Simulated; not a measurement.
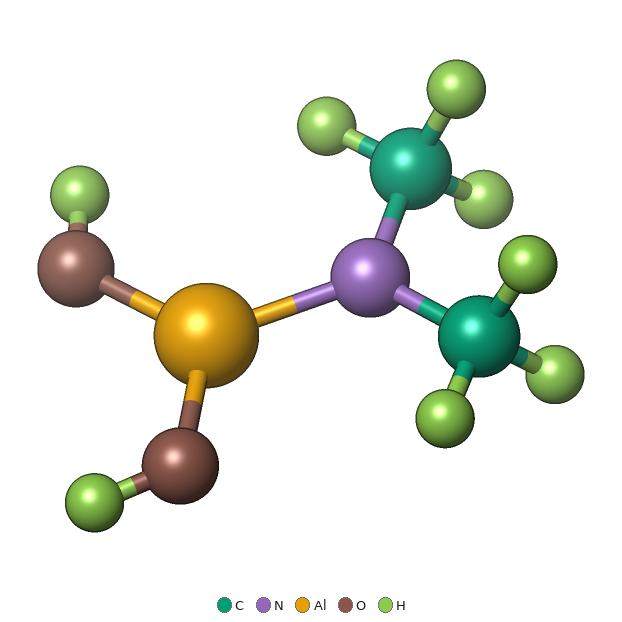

Ball-and-stick drawing of a structure.

Computed geometry: PBE0-D4/def2-TZVP optimisation.

**Count the atoms of each element.**

C2H8AlNO2, 14 atoms: 2 carbon, 8 hydrogen, 1 aluminium, 1 nitrogen and 2 oxygen.

**How many bonds of each kind are drawn?**

6 C–H, 2 C–N, 2 Al–O, 2 O–H, 1 Al–N.

**Give a SMILES string for it.**

C[N](C)[Al]([OH])[OH]

**What is the point group of this geometry?**

Cs.

More results for the same structure follow; atom numbers are the same in all pictures, views and colours differ.

**Shape**

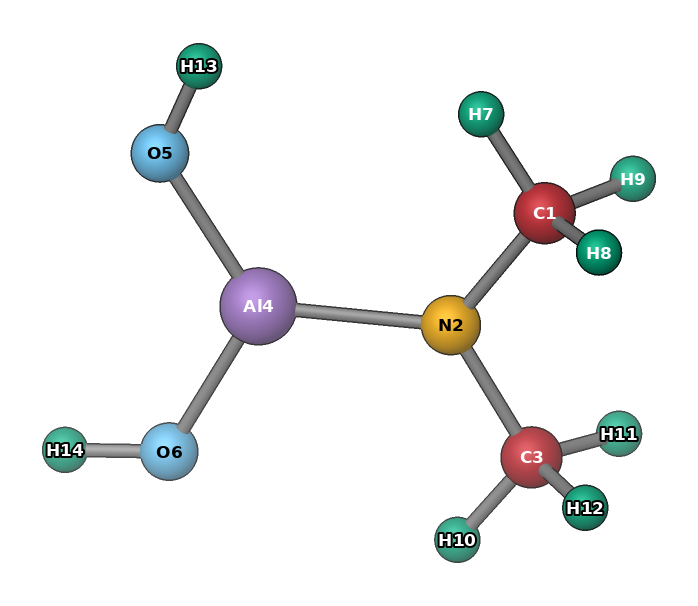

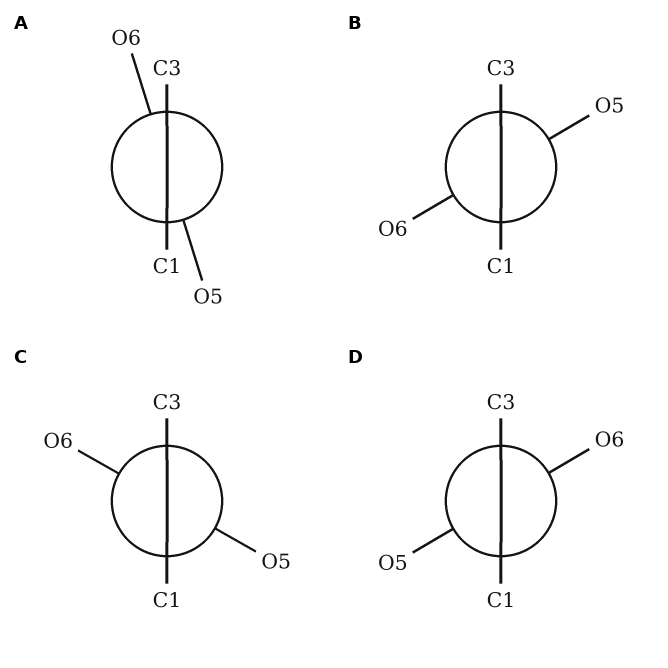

Atoms fade into the background with distance from the viewer. Bonds that would overlap in a projection are set slightly apart.

**Which Newman projection shows the view along N2–Al4, with N2 in front?**

A. The torsion angle C1–N2–Al4–O5 is 0°, synperiplanar (eclipsed).

**Levels of theory compared**

Program: an electronic-structure code.

Compare dipole (D), HOMO energy (eV), HOMO–LUMO gap (eV) at these levels: B3LYP-D4/def2-TZVPP; PBE-D4/def2-TZVPP; r2SCAN-D4/def2-TZVPP; ωB97M-V/def2-TZVPP.

```
               level  dipole (D)  HOMO energy (eV)  HOMO–LUMO gap (eV)
 B3LYP-D4/def2-TZVPP        1.32             −6.06                5.60
   PBE-D4/def2-TZVPP        1.25             −4.97                3.97
r2SCAN-D4/def2-TZVPP        1.29             −5.19                4.69
  ωB97M-V/def2-TZVPP        1.33             −8.57                9.99
```

**Charges**

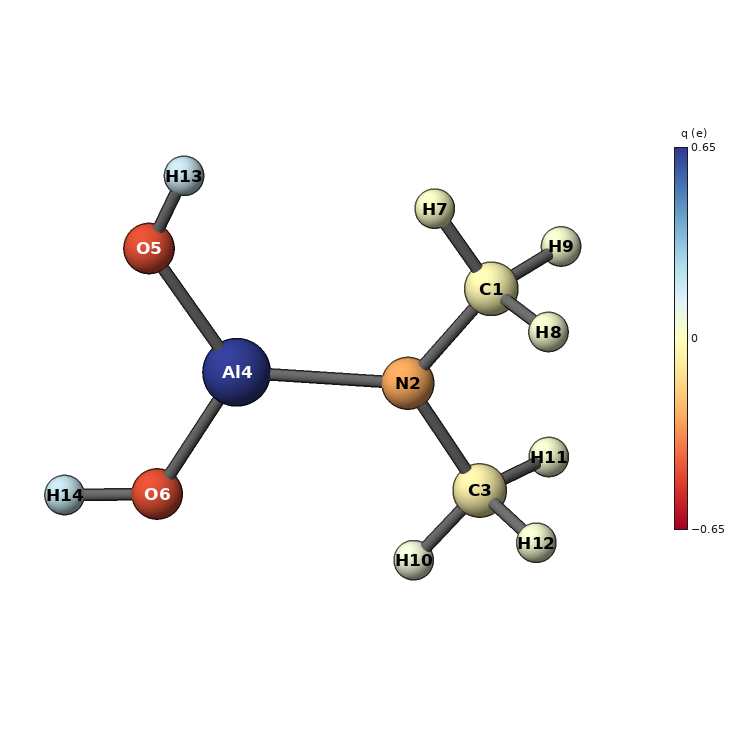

Atoms are coloured by their Mulliken charges. Method: RKS r2SCAN-D4/def2-TZVPP.

List the Mulliken charges.

| atom | value (e) |
| --- | --- |
| C1 | −0.03 |
| N2 | −0.26 |
| C3 | −0.05 |
| Al4 | 0.63 |
| O5 | −0.44 |
| O6 | −0.44 |
| H7 | 0.02 |
| H8 | 0.04 |
| H9 | 0.04 |
| H10 | 0.06 |
| H11 | 0.04 |
| H12 | 0.04 |
| H13 | 0.18 |
| H14 | 0.19 |

**Vibrations**

Harmonic vibrations computed with RKS PBE0-D4/def2-TZVP at a stationary point of the same level.

**How many vibrational modes are there, and where do they lie?**

36 modes: 65, 128, 159, 214, 229, 246, 258, 288, 313, 318, 348, 577, 622, 647, 838, 927, 1037, 1096, 1118, 1170, 1229, 1324, 1442, 1468, 1469, 1480, 1501, 1521, 2973, 2980, 3008, 3019, 3094, 3120, 3971, 3984 cm⁻¹.

Mulliken values depend strongly on the basis set and can even reverse the polarity of a bond.

Wall-clock times with 14 atoms in the input: PBE-D4/def2-TZVPP single point, 2.2 s; r2SCAN-D4/def2-TZVPP single point, 3.2 s; B3LYP-D4/def2-TZVPP single point, 3.8 s; wB97M-V/def2-TZVPP single point, 7.5 s; PBE0-D4/def2-TZVP relaxation, 21 s; PBE0-D4/def2-TZVP vibrational analysis, 2.7 min. They ran on 4 threads of Intel Xeon 6975P-C. Launch command: `dft run in.yaml --threads 4 --pin off --events-out ev --progress --plain --max-ram 11315MiB`. This isn't a like-for-like benchmark. The hosts were shared, and the program was a development build.
